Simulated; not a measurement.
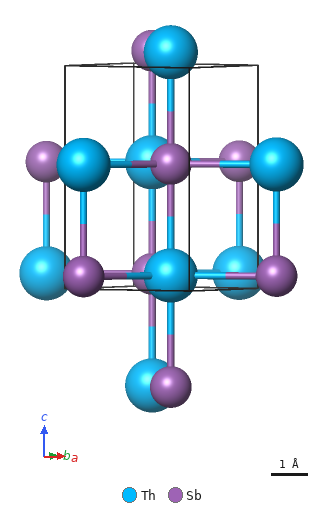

Starting structure of a crystal of ThSb (built on the wurtzite type) (coarse preliminary run). Style: ball-and-stick. Shown: the cell of the calculation, from a free direction.

Case: volume 40.165 Å^3/atom.

Computed with DFT PBE, scalar-relativistic, plane waves, PAW.

Input
```yaml
crystal:
  lattice:
    - [5.4576674719, 0.0, 0.0]
    - [-2.728833736, 4.7264786761, 0.0]
    - [0.0, 0.0, 6.2282365232]
  atoms:
    - { symbol: Th, position: [0.6666666667, 0.3333333333, 0.0626051622] }
    - { symbol: Th, position: [0.3333333333, 0.6666666667, 0.5626051622] }
    - { symbol: Sb, position: [0.6666666667, 0.3333333333, 0.5625948378] }
    - { symbol: Sb, position: [0.3333333333, 0.6666666667, 0.0625948378] }
basis:
  ecutwfc: 420
  ecutrho_ratio: 4
kpoints:
  mp_grid: { grid: [4, 4, 2] }
hamiltonian:
  xc: pbe
scf:
  occupations: { method: gaussian, width: 0.05 }
output:
  forces: true
  stress: true
  eigenvalues: true
relax:
  f_tol: 0.04
  max_steps: 40
  cell: { stress_tol: 0.4, fix: [volume] }
```

### Predict the outcome.

After 2 accepted moves (3 points after the start) the energy has fallen by 2.3 meV per cell of the calculation. All forces vanish by symmetry, so only the cell relaxes. Pressure: −0.14 GPa at the start and −0.24 GPa at the end. At 1 point the geometry stayed and the basis and grid were re-selected for the new cell (energy shift of less than 0.05 meV per cell of the calculation at most each time). The atoms keep their places relative to the cell (all moves are under 0.005 Å). The drawn cell changes at constant volume: a = b 5.458 → 5.446 Å (−0.2 %), c 6.228 → 6.256 Å (+0.4 %). Some distances before and after: Th1–Sb3 3.114 → 3.128 Å, Th1–Sb4 3.151 → 3.144 Å. The space group stays P6_3/mmc (No. 194).

Step by step:

```
step  E − E(0), meV/atom  pressure, GPa                      note
   0                0.00          -0.14                          
   1               -0.02          -0.32                          
   2               -0.58          -0.24                          
   3               -0.58          -0.24  same geometry, new basis
```

The structure at the end:

```
CELL_PARAMETERS angstrom
5.44567 0.00000 0.00000
-2.72283 4.71608 0.00000
0.00000 0.00000 6.25572
ATOMIC_POSITIONS crystal
Th 0.66667 0.33333 0.06260
Th 0.33333 0.66667 0.56260
Sb 0.66667 0.33333 0.56260
Sb 0.33333 0.66667 0.06260
```

Limits of the set-up: the k-point mesh is coarse for a cell with partly filled bands.

The PBE fixed-volume relaxation behind this (4 atoms in its input) took 39 s of wall time on 2 threads (processor not recorded). The program was a development build.
